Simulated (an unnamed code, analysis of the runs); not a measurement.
# Scatterers in a linear C chain, part 4 of 4

Wanted: T(E), conductance and thermopower of the chain with each of a few defects.

unnamed code; DFT PBEsol, plane waves, PAW; relaxation of a chain's period (the session's first sound run).

So far, transmission at the energy nearest the Fermi level, one spin: step 5 (transmission between the leads, 16 atoms, defect one C …) 1.99.

### 8. Transmission, 18 atoms, defect HH set into the chain

This step: DFT PBEsol, plane waves, PAW; transmission of a junction in a chain (unnamed code).

The transmission is computed for this geometry in the same way.

Contents of input.yaml:

```yaml
crystal:
  lattice:
    - [7.5, 0.0, 0.0]
    - [0.0, 7.5, 0.0]
    - [0.0, 0.0, 21.9674740398]
  atoms:
    - { symbol: C, position: [0.5, 0.5, 0.0] }
    - { symbol: C, position: [0.5, 0.5, 0.058319387] }
    - { symbol: C, position: [0.5, 0.5, 0.116638775] }
    - { symbol: C, position: [0.5, 0.5, 0.174958162] }
    - { symbol: C, position: [0.5, 0.5, 0.2306043225] }
    - { symbol: C, position: [0.5, 0.5, 0.2887404151] }
    - { symbol: C, position: [0.5, 0.5, 0.344026222] }
    - { symbol: C, position: [0.5, 0.5, 0.4028457395] }
    - { symbol: C, position: [0.5, 0.5, 0.4573685255] }
    - { symbol: C, position: [0.5, 0.5, 0.598440118] }
    - { symbol: C, position: [0.5, 0.5, 0.6530024691] }
    - { symbol: C, position: [0.5, 0.5, 0.7117465525] }
    - { symbol: C, position: [0.5, 0.5, 0.7671559262] }
    - { symbol: C, position: [0.5, 0.5, 0.825041838] }
    - { symbol: C, position: [0.5, 0.5, 0.883361225] }
    - { symbol: C, position: [0.5, 0.5, 0.941680613] }
    - { symbol: H, position: [0.5, 0.5, 0.5037858843] }
    - { symbol: H, position: [0.5, 0.5, 0.5520234513] }
kpoints:
  mp_grid: { grid: [1, 1, 6] }
scf:
  occupations: { method: fermi_dirac, width: 0.05 }
hamiltonian:
  xc: pbesol
output:
  transmission:
    e_range: [-2, 2]
    de: 0.035
    kmesh: [1, 1]
    reduced_basis: true
    leads: [[15, 0]]
  dos: { projected: true, e_range: [-4, 3] }
  write_potential: true
  write_density: true
  volumetric_format: npy
```

Run with:

```bash
dft run input.yaml --threads 4 --pin off --max-ram 8192MiB --backend cpu --events-out ev --progress --plain --runs-dir out
```

Numbers of over 12 decimals in the logs are rounded to 6 here.

The program printed:

```text
[...]
Crystal: 18 atoms, lattice volume = 1235.670 Å³
Basis set: ecut = 420 eV, 24193 PW (Γ)
Bands: 51, of which v1, the nominal top of the filled ones, is band 33 counted from 1 (32 counted from 0)
Symmetry: 8 space group operations
[...]
k-points: 4 of 6 (time reversal used)
[...]
SCF iter   1: F=—  HF=-3958.216590 eV  |F-HF|=—  |Δ(HF+E_count)|=         —  Δρ=4.26e-3  dr2=2.57e-1  ethr=1.77e-3  ⟨swp⟩=13.2  Hψ=1475  notcnv=0  defer=19
[...]
SCF iter  12: F=-3958.202228 eV  HF=-3958.202228 eV  |F-HF|=7.65e-8  |Δ(HF+E_count)|=   2.47e-7  Δρ=1.44e-6  dr2=3.50e-8  ethr=1.52e-10  ⟨swp⟩=23.5  Hψ=1241  notcnv=0
SCF 1 converged in 12 iterations: F = -3958.202228 eV  dr2 = 3.50e-8
[...]
transmission: 28 of 168 steps passed
transmission: 56 of 168 steps passed
[...]
transmission: 168 of 168 steps passed
[...]
SCF converged after 12 iterations
Free energy (F): -3958.202228 eV
[...]
Internal energy: -3958.202221 eV  (E = F + TS)
E sigma→0 (E₀):  -3958.202225 eV
Entropy (-TS):   -0.000007 eV (-0.000 meV/atom)
Fermi energy:    -3.742933 eV
[...]
--- Band table (eV) ---
  k-point 0: bands = [... 29 lower, -5.6528, -5.6528, -4.3849, -4.3849, -3.1109, -3.1109, -1.4567, -1.4567, ... 14 higher]
  k-point 1: bands = [... 29 lower, -5.6339, -5.6339, -4.4081, -4.4081, -3.0785, -3.0785, -1.5184, -1.5184, ... 14 higher]
  k-point 2: bands = [... 29 lower, -5.5960, -5.5960, -4.4539, -4.4539, -3.0122, -3.0122, -1.6315, -1.6315, ... 14 higher]
  k-point 3: bands = [... 29 lower, -5.5770, -5.5770, -4.4766, -4.4766, -2.9779, -2.9779, -1.6851, -1.6851, ... 14 higher]
--- Transmission ---
  basis      : 497 plane waves across, 28 finite elements along
  points     : 1, standing for a mesh of 1 x 1
[...]
filled         : 43.5 meV under the level at which it is neutral
    channels       : 2.000000e0 a spin
[...]
junction   : crystal 0 to crystal 0, -0.11 to 20.58 Å
    transmission   : 2.946505e-2 a spin
[...]
conductance    : 4.0669e12 S/m² at 300 K (4.0679e12 on every other energy)
[...]
resistance     : 2.4226e-1 Ω µm² beyond half of each lead's own
```

Run time: 18 s. Hardware: 4 threads of Arm Neoverse V2, shared host; peak memory 1.4 GiB.

This step gave:

```
transmission at the energy nearest the Fermi level, one spin : 0.02947
step of the lead's Hamiltonian                               : 5.6 meV
conductance of the junction                                  : 0.02953 G₀
```

Table of transmission, one spin by energy, zero at the Fermi level:

| energy (eV) | transmission, one spin |
| --- | --- |
| -2.000 | 0.0273 |
| -1.790 | 0.0257 |
| -1.615 | 0.0245 |
| -1.405 | 0.0237 |
| -1.195 | 0.0234 |
| -0.985 | 0.0236 |
| -0.810 | 0.0241 |
| -0.600 | 0.0250 |
| -0.390 | 0.0263 |
| -0.215 | 0.0276 |
| -0.005 | 0.0295 |
| 0.205 | 0.0318 |
| 0.415 | 0.0346 |
| 0.590 | 0.0376 |
| 0.800 | 0.0422 |
| 1.010 | 0.0481 |
| 1.185 | 0.0544 |
| 1.395 | 0.0641 |
| 1.605 | 0.0765 |
| 1.815 | 0.0922 |

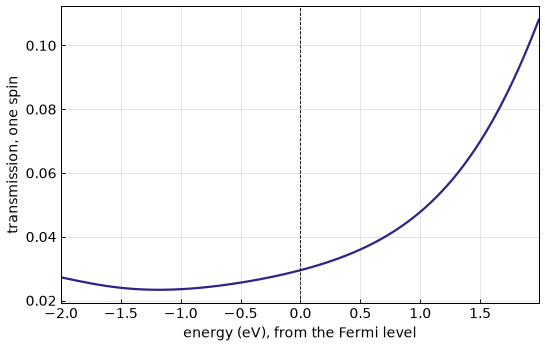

Transmission, one spin, plotted against energy.

The open channels of the lead, one spin stays at 2 for energy from -2 to 1.99 eV.

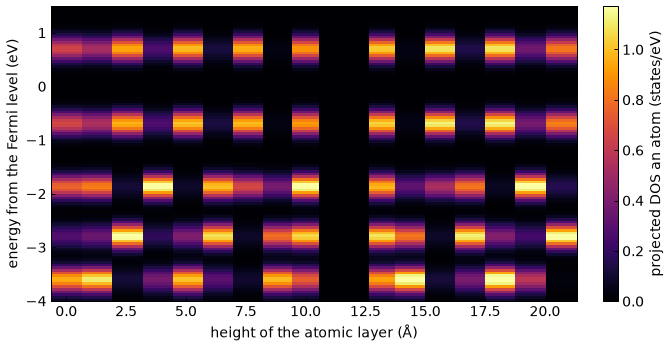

Projected DOS an atom over height of the atomic layer and energy from the Fermi level.  broadened by a Gaussian of 0.15 eV, since few k-points sample the long cell.

The conductance is 0.0295 G₀, with 2 channels a spin open in the lead. The lead's Hamiltonian steps by 5.6 meV, which the program lets pass, though it counts in the error estimate.

### 9. Conductance and thermopower from T(E), 18 atoms

This step: Landauer integrals over the computed T(E), interpolated linearly between its energies (analysis of the runs above).

Numbers from this step:

| Item | Value |
| --- | --- |
| conductance at 300 K, interpolated from T(E) | 0.02953 G₀ |
| thermopower at 300 K | -2.447 μV/K |
| Lorenz number over L0 | 1.000 |

T(E) held rigid; rough near sharp steps of T(E). The conductance at 300 K by shift of the leads' level:

| shift of the leads' level (eV) | conductance at 300 K (G₀) |
| --- | --- |
| -1.6 | 0.0245 |
| -1.4 | 0.0237 |
| -1.2 | 0.0234 |
| -1.0 | 0.0236 |
| -0.8 | 0.0241 |
| -0.6 | 0.0251 |
| -0.4 | 0.0263 |
| -0.2 | 0.0277 |
| 0.0 | 0.0295 |
| 0.2 | 0.0317 |
| 0.4 | 0.0344 |
| 0.6 | 0.0378 |
| 0.8 | 0.0422 |
| 1.0 | 0.0478 |
| 1.2 | 0.0551 |
| 1.4 | 0.0644 |
| 1.6 | 0.0763 |

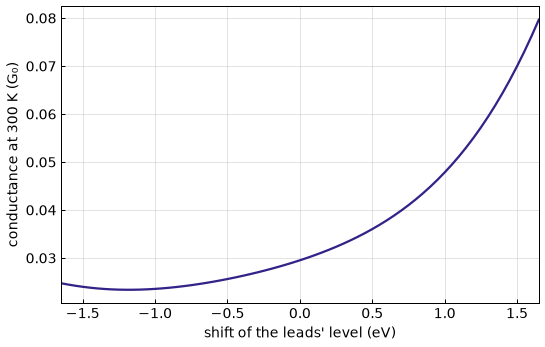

Conductance at 300 K against shift of the leads' level.

T(E) held rigid; rough near sharp steps of T(E). Table of thermopower at 300 K by shift of the leads' level:

| shift of the leads' level (eV) | thermopower at 300 K (μV/K) |
| --- | --- |
| -1.50 | 1.22 |
| -1.25 | 0.250 |
| -1.00 | -0.611 |
| -0.75 | -1.26 |
| -0.50 | -1.71 |
| -0.25 | -2.08 |
| 0.00 | -2.45 |
| 0.25 | -2.90 |
| 0.50 | -3.47 |
| 0.75 | -4.15 |
| 1.00 | -4.88 |
| 1.25 | -5.60 |
| 1.50 | -6.19 |

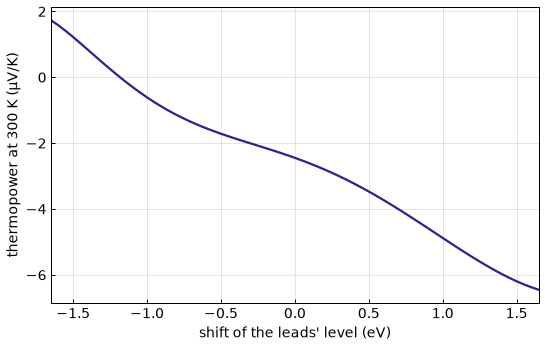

Thermopower at 300 K, plotted against shift of the leads' level.

The two levels move by half the bias each and T(E) is held rigid. Table of current from the zero-bias T(E) by bias:

| bias (V) | current from the zero-bias T(E) (μA) |
| --- | --- |
| 0.000 | 0 |
| 0.100 | 0.229 |
| 0.200 | 0.458 |
| 0.300 | 0.687 |
| 0.400 | 0.917 |
| 0.500 | 1.15 |
| 0.600 | 1.38 |
| 0.700 | 1.61 |
| 0.800 | 1.85 |
| 0.900 | 2.08 |
| 1.000 | 2.32 |
| 1.100 | 2.56 |
| 1.200 | 2.80 |
| 1.300 | 3.05 |
| 1.400 | 3.30 |
| 1.500 | 3.55 |
| 1.600 | 3.80 |
| 1.700 | 4.06 |
| 1.800 | 4.33 |
| 1.900 | 4.59 |
| 2.000 | 4.87 |

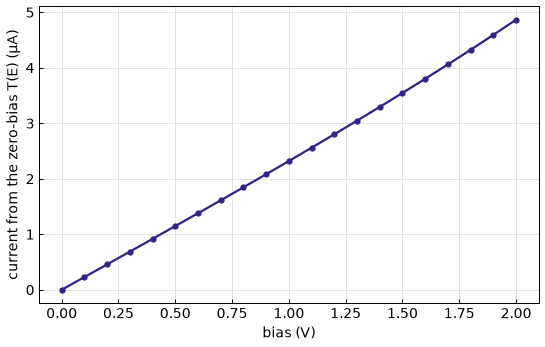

Current from the zero-bias T(E) against bias.

The thermopower is -2.45 μV/K. The Lorenz ratio is 1.00, where the Wiedemann-Franz law gives 1. Moving the level by up to 0.1 eV either way gives -2.6 to -2.3 μV/K.

### 10. The same system on other settings

This step: DFT PBEsol, plane waves, PAW; transmission of a junction in a chain; changed: scf.n_extra_bands = 8, scf.mixing.preconditioner = "resta" (unnamed code).

System of this step: linear C chain, one C replaced by Bi. The cell holds 16 atoms: 15 C and 1 Bi. Its edges and angles: a = 7.500 Å, b = 7.500 Å, c = 21.794 Å, α = 90.0°, β = 90.0°, γ = 90.0°. Regions: held atoms, 7 atoms (7 C); free atoms, 9 atoms (8 C and 1 Bi). Vacuum lies along a and b. The structure's axis is c.

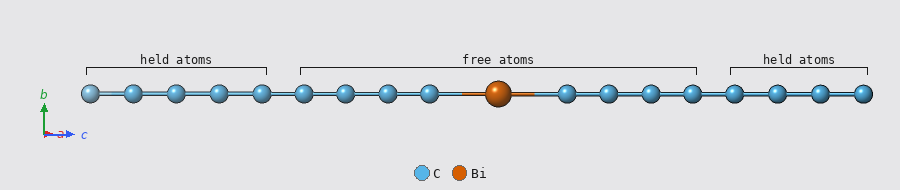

The cell of this step (carbon blue, bismuth orange). Some periodic images of atoms are drawn too.

The atoms of the transmission run (one C replaced by Bi) are kept and the input is varied, to see whether the result depends on it.

input.yaml, the sections that differ from step 8:

```yaml
crystal:
  lattice:
    - [7.5, 0.0, 0.0]
    - [0.0, 7.5, 0.0]
    - [0.0, 0.0, 21.7940740398]
  atoms:
    - { symbol: C, position: [0.5, 0.5, 0.0] }
    - { symbol: C, position: [0.5, 0.5, 0.058783393] }
    - { symbol: C, position: [0.5, 0.5, 0.117566787] }
    - { symbol: C, position: [0.5, 0.5, 0.17635018] }
    - { symbol: C, position: [0.5, 0.5, 0.2338394963] }
    - { symbol: C, position: [0.5, 0.5, 0.2907903304] }
    - { symbol: C, position: [0.5, 0.5, 0.3487771798] }
    - { symbol: C, position: [0.5, 0.5, 0.4057568072] }
    - { symbol: Bi, position: [0.5, 0.5, 0.5] }
    - { symbol: C, position: [0.5, 0.5, 0.5942431928] }
    - { symbol: C, position: [0.5, 0.5, 0.6512228202] }
    - { symbol: C, position: [0.5, 0.5, 0.7092096696] }
    - { symbol: C, position: [0.5, 0.5, 0.7661605037] }
    - { symbol: C, position: [0.5, 0.5, 0.82364982] }
    - { symbol: C, position: [0.5, 0.5, 0.882433213] }
    - { symbol: C, position: [0.5, 0.5, 0.941216607] }
scf:
  occupations: { method: fermi_dirac, width: 0.05 }
  n_extra_bands: 8
  mixing: { preconditioner: resta }
# kpoints, hamiltonian, output: as in step 8
```

The program printed:

```text
[...]
Crystal: 16 atoms, lattice volume = 1225.917 Å³
Basis set: ecut = 420 eV, 23985 PW (Γ)
Bands: 46, of which v1, the nominal top of the filled ones, is band 38 counted from 1 (37 counted from 0)
Symmetry: 16 space group operations
[...]
k-points: 4 of 6
[...]
SCF iter   1: F=—  HF=-15919.146358 eV  |F-HF|=—  |Δ(HF+E_count)|=         —  Δρ=5.79e-3  dr2=7.16e-1  ethr=1.77e-3  ⟨swp⟩=22.5  Hψ=1464  notcnv=0  defer=1
[...]
SCF iter  14: F=-15919.121263 eV  HF=-15919.121263 eV  |F-HF|=1.61e-8  |Δ(HF+E_count)|=   7.74e-9  Δρ=5.86e-7  dr2=1.82e-8  ethr=1.33e-10  ⟨swp⟩=1.2  Hψ=387  notcnv=0
SCF 1 converged in 14 iterations: F = -15919.121263 eV  dr2 = 1.82e-8
[...]
transmission: 28 of 168 steps passed
transmission: 56 of 168 steps passed
[...]
transmission: 168 of 168 steps passed
[...]
SCF converged after 14 iterations
Free energy (F): -15919.121263 eV
[...]
Internal energy: -15919.011220 eV  (E = F + TS)
E sigma→0 (E₀):  -15919.066241 eV
Entropy (-TS):   -0.110043 eV (-6.878 meV/atom)
Fermi energy:    -3.440505 eV
[...]
--- Band table (eV) ---
  k-point 0: bands = [... 34 lower, -5.0979, -3.4627, -3.4222, -3.4222, -3.3898, -3.3898, -1.3457, -1.3457, ... 4 higher]
  k-point 1: bands = [... 34 lower, -5.0068, -3.7473, -3.7473, -3.4627, -3.0501, -3.0501, -1.5051, -1.5051, ... 4 higher]
  k-point 2: bands = [... 34 lower, -4.8117, -4.0516, -4.0516, -3.4628, -2.7008, -2.7008, -1.8130, -1.8130, ... 4 higher]
  k-point 3: bands = [... 34 lower, -4.6776, -4.2169, -4.2169, -3.4627, -2.4819, -2.4819, -2.0257, -2.0257, ... 4 higher]
--- Transmission ---
  basis      : 497 plane waves across, 28 finite elements along
  points     : 1, standing for a mesh of 1 x 1
[...]
filled         : 25.5 meV over the level at which it is neutral
    channels       : 2.000000e0 a spin
[...]
junction   : crystal 0 to crystal 0, 0.11 to 20.62 Å
    transmission   : 1.988438e0 a spin
[...]
conductance    : 2.7376e14 S/m² at 300 K (2.7376e14 on every other energy)
[...]
resistance     : 2.2948e-5 Ω µm² beyond half of each lead's own
```

Wall time 15 s (4 threads); peak memory 1.8 GiB; 53 s of CPU time.

This step gave:

* transmission at the energy nearest the Fermi level, one spin: 1.988
* step of the lead's Hamiltonian: 7.3 meV
* conductance of the junction: 1.987 G₀

The transmission, one spin by energy, zero at the Fermi level:

| energy (eV) | transmission, one spin |
| --- | --- |
| -2.000 | 0.403 |
| -1.790 | 0.494 |
| -1.615 | 0.592 |
| -1.405 | 0.740 |
| -1.195 | 0.924 |
| -0.985 | 1.14 |
| -0.810 | 1.34 |
| -0.600 | 1.57 |
| -0.390 | 1.78 |
| -0.215 | 1.91 |
| -0.005 | 1.99 |
| 0.100 | 2.00 |
| 0.205 | 1.99 |
| 0.415 | 1.93 |
| 0.590 | 1.83 |
| 0.800 | 1.68 |
| 1.010 | 1.51 |
| 1.185 | 1.38 |
| 1.395 | 1.22 |
| 1.605 | 1.08 |
| 1.815 | 0.958 |

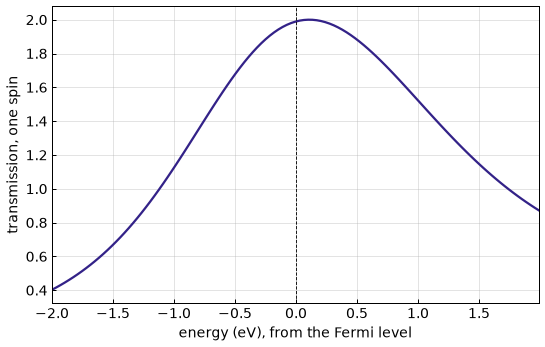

Transmission, one spin, plotted against energy.

The open channels of the lead, one spin stays at 2 for energy from -2 to 1.99 eV.

It took 15 s against 16 s for the run it varies, and the conductance is 1.99 G₀ against 1.99 G₀.

The transmission at the energy nearest the Fermi level, one spin, channels at the energy nearest the Fermi level, one spin, step of the lead's Hamiltonian and conductance of the junction stay within 0.2 % plus 0.001 of the run it varies.

### 11. Outcome

| Item | Value |
| --- | --- |
| conductance of the perfect wire | 2.00 G₀ |
| conductance, one C replaced by Bi | 1.99 G₀ |
| thermopower, one C replaced by Bi | -0.722 μV/K |
| conductance, HH set into the chain | 0.0295 G₀ |
| thermopower, HH set into the chain | -2.45 μV/K |

What this shows: The lowest conductance comes with HH set into the chain (0.0295 G₀) and the highest with one C replaced by Bi (1.99 G₀). With one C replaced by Bi, 99 % of the conductance of that run's own lead (2.00 G₀) is left, so it scatters little at the Fermi level. With HH set into the chain, 1 % of the conductance of that run's own lead (2.00 G₀) is left, so it blocks most of the current. Transport is coherent and elastic here: the atoms are frozen, so scattering by vibrations plays no part. The free region is short: held atoms still bear up to 4.6 eV/Å after a relaxation, and in that cell it isn't centred on the defect. Spin-orbit coupling is left out, which matters for the bands of heavy atoms. A cell with an odd number of electrons ran without spin; a level of the scatterer near the Fermi level could split if spin were allowed. The lead's cell of one atom keeps the chain straight and evenly spaced; a zigzag or dimerised form may lie lower.

[Logs are printed without paths, hosts, clocks, repeated set-up lines and the standing remarks that a program may print on its own settings, such as how far it seeks lower states.]

[Hosts, paths, dates, database ids (printed as entryN), source tags and the programs' standing remarks are cut or masked in the printed files.]
